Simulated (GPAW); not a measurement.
## Property calculation, with input and output: GeH2Cl (charge −1)

System: GeH2Cl, charge −1.
Method: PBE/real-space grid, RKS, dispersion D3(BJ), scalar-relativistic datasets + spin-orbit (GPAW 26.7.0).

The run did not end well. The geometry comes from this level: GFN2-xTB.

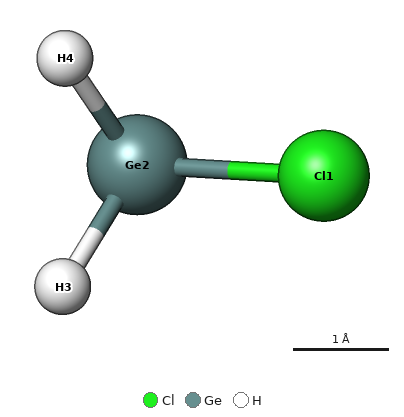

Fig. 1: The structure (ball-and-stick view, seen at a tilt; atoms are numbered from 1 in the order of the input). Sticks mark near contacts.

**Input (mol.py)**
```python
from ase.calculators.mixing import SumCalculator
from ase.io.zmatrix import parse_zmatrix
from dftd3.ase import DFTD3
from gpaw import GPAW
from gpaw.spinorbit import soc_eigenstates

# Atomic positions
zmat = """
Cl
Ge 1 r2
H 2 r3 1 a3
H 2 r4 3 a4 1 d4
"""
values = dict(r2=2.320949, r3=1.755682, a3=93.86922, r4=1.756547, a4=86.74444, d4=-93.27194)
atoms = parse_zmatrix(zmat, defs=values)
atoms.center(vacuum=5.0)

# DFT calculator
calc = GPAW(mode='fd',
            h=0.18,
            xc='PBE',
            charge=-1,
            nbands=-1,
            eigensolver={'name': 'rmm-diis', 'niter': 1},
            convergence={'bands': 'all'},
            maxiter=80,
            symmetry='off',
            txt='-')
atoms.calc = SumCalculator([DFTD3(method='PBE', damping='d3bj'), calc])

energy = atoms.get_potential_energy()
print(f'Energy = {energy:.5f} eV')
forces = atoms.get_forces()
print('Forces (eV/Ang)')
for symbol, f in zip(atoms.symbols, forces):
    print(f'{symbol:2} {f[0]:9.4f} {f[1]:9.4f} {f[2]:9.4f}')
homo, lumo = calc.get_homo_lumo()
print(f'HOMO: {homo:.3f} eV')
print(f'LUMO                    {lumo:.3f} eV')
print(f'Gap: {lumo - homo:.3f} eV')

soc = soc_eigenstates(calc)
soc_levels = soc.eigenvalues()[0]
print('Levels with spin-orbit coupling (eV):')
print(soc_levels.round(3))
```

Machine: 1 thread of AMD EPYC (Zen 3), 189 GiB of memory available, shared host.

Launch command:
```bash
python3 mol.py
```

**Output**
```
__  _  _
 | _ |_)|_||  |
 |__||  | ||/\| - 26.7.0

units:  Angstrom and eV
cores:  1
OpenMP: False

Versions:
  Python: 3.12.14
  ASE:    3.29.0
  Numpy:  2.5.5
  Scipy:  1.18.1
  Libxc:  7.0.0

Input parameters:
  mode=FD(),
  charge=-1,
  convergence={'bands': 'all'},
  eigensolver=RMMDIIS(niter=1, diis_steps=1, max_buffer_mem=209715200, trial_step=None),
  h=0.18,
  maxiter=80,
  nbands=-1,
  symmetry=Symmetry(point_group=False, time_reversal=False),
  xc=XC(name='PBE')

Diagonalizing LCAO Hamiltonian
Converting LCAO to fd mode
        .------------------------------.
       /|                              |
      / |                              |
     /  |                              |
    /   |                              |
   /    |                              |
  /     |                              |
 *      |                              |
 |      |                              |
 |      |                              |
 |      |              H               |
 |      |               H              |
 |      |       Cl    Ge               |
 |      |                              |
 |      .------------------------------.
 |     /                              /
 |    /                              /
 |   /                              /
 |  /                              /
 | /                              /
 |/                              /
 *------------------------------*

Atoms  # Å, Bohr magnetons
|   | symbol |        x |        y |        z |    initial magnetic moments |
|---|--------|----------|----------|----------|-----------------------------|
| 0 |     Cl | 5.000000 | 5.000000 | 5.000000 | ( 0.0000,  0.0000,  0.0000) |
| 1 |     Ge | 7.320949 | 5.000000 | 5.000000 | ( 0.0000,  0.0000,  0.0000) |
| 2 |      H | 7.439421 | 6.751680 | 5.000000 | ( 0.0000,  0.0000,  0.0000) |
| 3 |      H | 7.427545 | 5.092772 | 6.750853 | ( 0.0000,  0.0000,  0.0000) |

Unit cell  # Å
| periodic |         x |         y |         z |   lengths |    angles |
|----------|-----------|-----------|-----------|-----------|-----------|
|       no | 12.439421 |  0.000000 |  0.000000 | 12.439421 | 90.000000 |
|       no |  0.000000 | 11.751680 |  0.000000 | 11.751680 | 90.000000 |
|       no |  0.000000 |  0.000000 | 11.750853 | 11.750853 | 90.000000 |

Number of symmetries: 1
Symmetry operations  # r_c * U_cc + t_c -> r_c
|   | kind |            matrix            |
|---|------|------------------------------|
| 0 |  E   |  1, 0, 0,  0, 1, 0,  0, 0, 1 |

BZ-sampling:
  Number of BZ points: 1
  Number of IBZ points: 1

  Monkhorst-Pack size: [1, 1, 1]
  Monkhorst-Pack shift: [0, 0, 0]

K-points  # in reciprocal-cell coordinates
|   |                                coordinates |     weight |
|---|--------------------------------------------|------------|
| 0 | (  0.00000000,   0.00000000,   0.00000000) | 1.00000000 |

Uniform wave function grid shape: (np.int64(67), np.int64(63), np.int64(63))
Spin-components: 1 (collinear spins)
Bands:           8
Projectors:      16
Spin-degeneracy: 2
Datatype:        float64

  Storage: CPU
  Wave functions: 17_019_072 bytes (17_019_072 per core)

Parallelization:
  kpt:    1
  domain: 1
  band:   1

Density:
  Valence electrons: 13.0
  Components: 1
  Grid points: [68 64 64]
  Charge: -1.0  # |e|

Potential:
  Grid points: [68 64 64]

species:
  Cl:
    name:    Chlorine
    Z:       17.0
    valence: 7
    core:    10
    charge:  0.0  # [|e|]
    file:    Cl.PBE.gz
    compensation charges:
      type: gauss
      rc: 0.25  # [Å]
      lmax: 2
    cutoffs:
      filter: 1.40  # [Å]
      core: 1.49  # [Å]
    projectors
    | kind |    occ | energy [eV] | rcut [Å] |
    |------|--------|-------------|----------|
    |   3s |  2.000 |     -20.689 |    0.794 |
    |   3p |  5.000 |      -8.594 |    0.794 |
    |    s |        |       6.523 |    0.794 |
    |    p |        |      18.617 |    0.794 |
    |    d |        |       0.000 |    0.794 |

    Using partial waves for Cl as LCAO basis

  Ge:
    name:    Germanium
    Z:       32.0
    valence: 4
    core:    28
    charge:  0.0  # [|e|]
    file:    Ge.PBE.gz
    compensation charges:
      type: gauss
      rc: 0.32  # [Å]
      lmax: 2
    cutoffs:
      filter: 1.77  # [Å]
      core: 3.42  # [Å]
    projectors
    | kind |    occ | energy [eV] | rcut [Å] |
    |------|--------|-------------|----------|
    |   4s |  2.000 |     -11.726 |    1.005 |
    |   4p |  2.000 |      -3.896 |    1.005 |
    |    s |        |      15.485 |    1.005 |
    |    p |        |      23.315 |    1.005 |
    |    d |        |       0.000 |    1.005 |

    Using partial waves for Ge as LCAO basis

  H:
    name:    Hydrogen
    Z:       1.0
    valence: 1
    core:    0
    charge:  0.0  # [|e|]
    file:    H.PBE.gz
    compensation charges:
      type: gauss
      rc: 0.15  # [Å]
      lmax: 2
    cutoffs:
      filter: 0.85  # [Å]
      core: 0.53  # [Å]
    projectors
    | kind |    occ | energy [eV] | rcut [Å] |
    |------|--------|-------------|----------|
    |   1s |  1.000 |      -6.494 |    0.476 |
    |    s |        |      20.717 |    0.476 |
    |    p |        |       0.000 |    0.476 |

    Using partial waves for H as LCAO basis

Reference energy: -69677.567573  # eV

eigensolver:
  RMMDIIS
  Converge bands: all

density mixing:
  MSR1-Mixer
  Pratt-step length: 0.05
  Maximum mixing coefficient: 0.75
  Old densities: 10
  SVD Regularization: 0.005
  Good broyden scale: 1.0
  Trust region scale: 1.0
  Backstep threshold: 4.0
  History deletion threshold: 6.0
  Fourier metric: weight=20.0, sigma=0.015

occupation numbers:
  # Zero width

FastPoissonSolver using
    Stencil: 6*3+1=19 point O(h^6) finite-difference Laplacian
    FFT axes: []
    FST axes: [np.int64(1), np.int64(2), np.int64(0)]

xc functional:
  name: PBE with 2 nearest neighbor stencil
interpolation: tri-quintic # 5. degree polynomial

Initialization done in: 13.603 s

convergence criteria:
- Maximum [total energy] change in last 3 cyles: 0.0005 eV / valence electron
- Maximum integral of absolute [dens]ity change: 0.0001 electrons / valence electron
- Maximum integral of absolute [eigenst]ate change: 4e-08 eV^2 / valence electron
maximum number of iterations: 80

SCF iterations
|iter     |     time |      energy | eigst |  dens |
|---------|----------|-------------|-------|-------|
|iter:   1| 00:00:15 |  -13.783335 | +0.78 |       |
|iter:   2| 00:00:19 |  -14.777541 | +0.19 | -0.96 |
|iter:   3| 00:00:22 |  -14.560894 | +0.09 | -0.96 |
|iter:   4| 00:00:26 |  -14.633195 | -0.43 | -1.20 |
|iter:   5| 00:00:30 |  -14.558107 | -0.44 | -1.29 |
|iter:   6| 00:00:33 |  -14.618783 | -0.89 | -1.90 |
|iter:   7| 00:00:37 |  -14.635822 | -1.05 | -1.96 |
|iter:   8| 00:00:40 |  -14.637141 | -1.37 | -2.42 |
|iter:   9| 00:00:45 |  -14.638737c| -0.75 | -2.10 |
|iter:  10| 00:00:50 |  -14.637129c| -1.69 | -2.36 |
|iter:  11| 00:00:55 |  -14.638288c| -1.98 | -2.72 |
|iter:  12| 00:00:58 |  -14.638260c| -2.07 | -3.00 |
|iter:  13| 00:01:02 |  -14.638292c| -2.17 | -3.70 |
|iter:  14| 00:01:06 |  -14.638296c| -0.73 | -3.90 |
|iter:  15| 00:01:10 |  -14.638298c| -2.01 | -4.06c|
|iter:  16| 00:01:13 |  -14.638296c| -2.69 | -4.22c|
|iter:  17| 00:01:17 |  -14.638297c| -2.94 | -4.10c|
|iter:  18| 00:01:20 |  -14.638296c| -3.09 | -4.49c|
|iter:  19| 00:01:25 |  -14.638297c| -3.17 | -4.25c|
|iter:  20| 00:01:28 |  -14.638296c| -2.93 | -4.63c|
|iter:  21| 00:01:33 |  -14.638296c| -3.29 | -4.68c|
|iter:  22| 00:01:37 |  -14.638296c| -3.31 | -5.04c|
|iter:  23| 00:01:41 |  -14.638296c| -3.33 | -5.63c|
|iter:  24| 00:01:44 |  -14.638296c| -3.34 | -5.53c|
|iter:  25| 00:01:48 |  -14.638296c| -3.35 | -6.38c|
|iter:  26| 00:01:52 |  -14.638296c| -3.36 | -5.97c|
|iter:  27| 00:01:55 |  -14.638296c| -3.37 | -6.45c|
|iter:  28| 00:01:58 |  -14.638296c| -3.38 | -6.97c|
|iter:  29| 00:02:03 |  -14.638296c| -3.39 | -6.81c|
|iter:  30| 00:02:06 |  -14.638296c| -3.40 | -7.13c|
|iter:  31| 00:02:09 |  -14.638296c| -3.41 | -7.35c|
|iter:  32| 00:02:13 |  -14.638296c| -3.41 | -7.17c|
|iter:  33| 00:02:16 |  -14.638296c| -3.43 | -7.85c|
|iter:  34| 00:02:20 |  -14.638296c| -3.43 | -7.84c|
|iter:  35| 00:02:23 |  -14.638296c| -3.44 | -8.08c|
|iter:  36| 00:02:27 |  -14.638296c| -3.45 | -8.81c|
|iter:  37| 00:02:31 |  -14.638296c| -3.46 | -8.26c|
|iter:  38| 00:02:34 |  -14.638296c| -3.46 | -8.92c|
|iter:  39| 00:02:38 |  -14.638296c| -3.48 | -8.61c|
|iter:  40| 00:02:41 |  -14.638296c| -3.48 | -8.81c|
|iter:  41| 00:02:45 |  -14.638296c| -3.49 | -9.44c|
|iter:  42| 00:02:48 |  -14.638296c| -3.50 | -9.35c|
|iter:  43| 00:02:51 |  -14.638296c| -3.51 |-10.15c|
|iter:  44| 00:02:54 |  -14.638296c| -3.51 | -9.92c|
|iter:  45| 00:02:58 |  -14.638296c| -3.52 |-10.01c|
|iter:  46| 00:03:01 |  -14.638296c| -3.53 |-10.06c|
|iter:  47| 00:03:04 |  -14.638296c| -3.54 |-10.66c|
|iter:  48| 00:03:08 |  -14.638296c| -3.55 |-11.07c|
|iter:  49| 00:03:12 |  -14.638296c| -3.56 |-11.13c|
|iter:  50| 00:03:16 |  -14.638296c| -3.56 |-11.25c|
|iter:  51| 00:03:21 |  -14.638296c| -3.57 |-11.30c|
|iter:  52| 00:03:24 |  -14.638296c| -3.58 |-11.62c|
|iter:  53| 00:03:28 |  -14.638296c| -3.59 |-11.70c|
|iter:  54| 00:03:33 |  -14.638296c| -3.59 |-11.73c|
|iter:  55| 00:03:36 |  -14.638296c| -3.60 |-11.82c|
|iter:  56| 00:03:41 |  -14.638296c| -3.61 |-12.07c|
|iter:  57| 00:03:44 |  -14.638296c| -3.62 |-12.60c|
|iter:  58| 00:03:48 |  -14.638296c| -3.63 |-12.59c|
|iter:  59| 00:03:51 |  -14.638296c| -3.64 |-12.70c|
|iter:  60| 00:03:54 |  -14.638296c| -3.64 |-13.13c|
|iter:  61| 00:03:57 |  -14.638296c| -3.65 |-13.40c|
|iter:  62| 00:04:00 |  -14.638296c| -3.66 |-13.39c|
|iter:  63| 00:04:03 |  -14.638296c| -3.67 |-13.45c|
|iter:  64| 00:04:07 |  -14.638296c| -3.67 |-14.54c|
|iter:  65| 00:04:11 |  -14.638296c| -3.68 |-14.36c|
|iter:  66| 00:04:14 |  -14.638296c| -3.69 |-14.57c|
|iter:  67| 00:04:18 |  -14.638296c| -3.70 |-14.44c|
|iter:  68| 00:04:21 |  -14.638296c| -3.71 |-14.36c|
|iter:  69| 00:04:25 |  -14.638296c| -3.72 |-14.81c|
|iter:  70| 00:04:28 |  -14.638296c| -3.72 |-14.79c|
|iter:  71| 00:04:32 |  -14.638296c| -3.73 |-14.97c|
|iter:  72| 00:04:35 |  -14.638296c| -3.74 |-14.84c|
|iter:  73| 00:04:38 |  -14.638296c| -3.75 |-14.82c|
|iter:  74| 00:04:41 |  -14.638296c| -3.76 |-15.09c|
|iter:  75| 00:04:44 |  -14.638296c| -3.77 |-14.86c|
|iter:  76| 00:04:47 |  -14.638296c| -3.77 |-14.72c|
|iter:  77| 00:04:50 |  -14.638296c| -3.78 |-15.02c|
|iter:  78| 00:04:54 |  -14.638296c| -3.79 |-15.18c|
|iter:  79| 00:04:57 |  -14.638296c| -3.80 |-15.30c|
|iter:  80| 00:05:01 |  -14.638296c| -3.81 |-15.23c|
gpaw.KohnShamConvergenceError
```

**Outcome**

| quantity | value |
| --- | --- |
| outcome | not converged |
| wall time | 5.1 min |
| peak memory | 0.65 GiB |

**What went wrong**

Settings chosen away from the usual ones: conv set to {"bands": "all"}; nbands set to -1; solver set to rmm-diis; niter set to 1. The run did not converge. Its last values are not results.
